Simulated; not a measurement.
# Layer-resolved density of states of B/Pt(110)

The density of states of B/Pt(110), projected onto the atoms of each layer (PBE, 4 × 6 k-points in the plane). Symbols along the top name the layers, the dashed line is the Fermi level. The brightest or darkest 1 % of values share one colour.

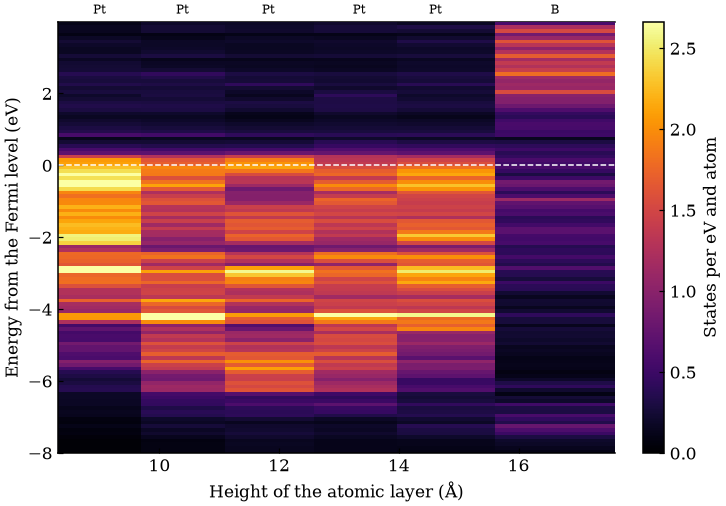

Within 1 eV of the Fermi level the Pt layer at 9.0 Å has the most states, 1.63 per eV and atom, and the B layer at 16.6 Å (one atom a cell, where full layers have four) the fewest, 0.53. There is one B atom to 43.5 Å² of surface. B sits on the upper face alone, on top of metal atoms; whether it would rather sit elsewhere isn't told here. The lower face is bare. Spin–orbit coupling is left out.

Unless a measurement is named, the values are calculated.

Run time: 11 min on 4 threads of Arm Neoverse V1, shared host (relaxation of atoms and DOS, PBE, BPt20, 21 atoms, k-mesh 4×6×1, cutoff 420 eV).
